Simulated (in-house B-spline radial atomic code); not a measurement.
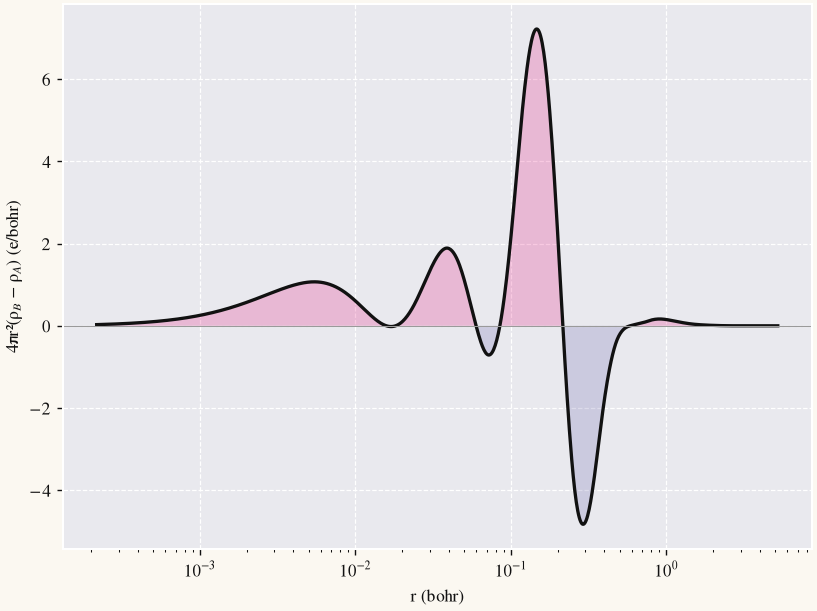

The U¹²⁺ ion was computed in two configurations: [Ar] 3d10 4s1 4p6 4d10 4f14 5s2 5p6 5d10 6s2 6p1 (open shells shared over both j by 2j + 1); [Ne] 3s1 3p6 3d10 4s2 4p6 4d10 4f14 5s2 5p6 5d10 6s2 6p1 (open shells shared over both j by 2j + 1). Theory: Dirac-Hartree-Fock, average of configuration, Fermi nucleus, basis-set limit (computed with an in-house B-spline radial code).

The plot shows the radial density of run B less that of run A; on the logarithmic r axis, areas aren't charges.

Q: Assign A and B and describe the change of the density.

Answer: A is [Ne] 3s1 3p6 3d10 4s2 4p6 4d10 4f14 5s2 5p6 5d10 6s2 6p1 (open shells shared over both j by 2j + 1); B is [Ar] 3d10 4s1 4p6 4d10 4f14 5s2 5p6 5d10 6s2 6p1 (open shells shared over both j by 2j + 1). B holds 0.73 electrons more than A where the difference is positive (most at r = 0.15 bohr) and 0.73 electrons fewer where it is negative (most at r = 0.29 bohr), with no net change. The energy of B less that of A is −4127 eV.

Timing: two timed runs behind this took 2.1 s of wall time each, on one thread (processor not recorded).
